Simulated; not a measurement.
# Structure of GaH₃

GaH₃ (space group P4/mbm, No. 127), a = 4.644 Å and c = 3.441 Å. Cell and atoms were relaxed with LDA.

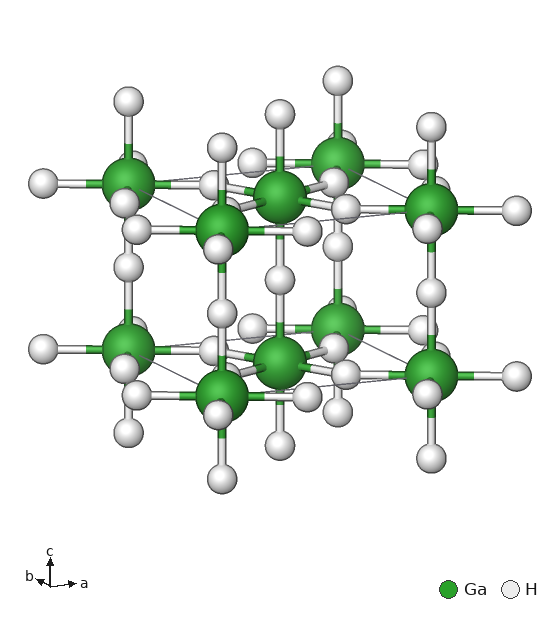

Atoms beyond the cell are drawn where they complete the neighbours of those inside.

**By how many H atoms is Ga surrounded, and in which shape?** Six H, at the corners of an octahedron, 1.72–1.73 Å away.

**And seen from H: to which atoms is it bound?** To two Ga.

**Which formula do these two numbers give?** Each Ga has 6 bonds to H and each H has 2 to Ga, so there are 6/2 = 3 H for each Ga: GaH₃.

This arrangement was built for the calculation; it isn't taken from a measured crystal.

Measured cost: 16 s on 4 threads of Arm Neoverse V2, shared host (cell relaxation, LDA, GaH3, 8 atoms, k-mesh 10×6×6, cutoff 420 eV).
